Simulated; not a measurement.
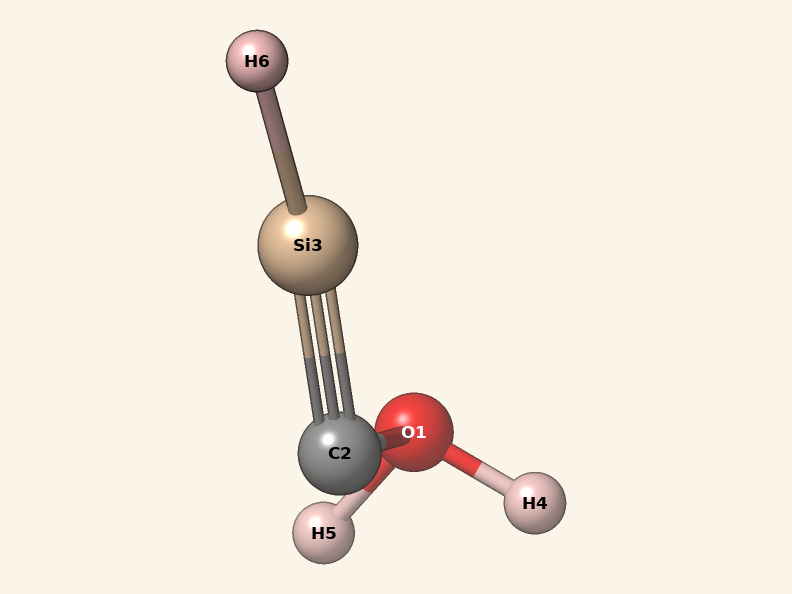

Figure made from data computed with an electronic-structure code.

O1 lies behind C2. The molecule seen a little off the C2–O1 bond, C2 in front. Depth is shown by fading: the farther an atom, the more it takes the colour of the background. Charge +1, singlet. Geometry: atoms displaced at random (about 0.07 Å) from a stationary point of GFN2-xTB.

Q: What is the torsion angle Si3–C2–O1–H4? The sign is positive where the front bond must turn clockwise to cover the back bond.

A: 120°, anticlinal.

The CCSD(T)/def2-TZVPP run behind this (6 atoms in its input) took 27 s (wall time) on 4 threads (processor not recorded). The program was a development build.
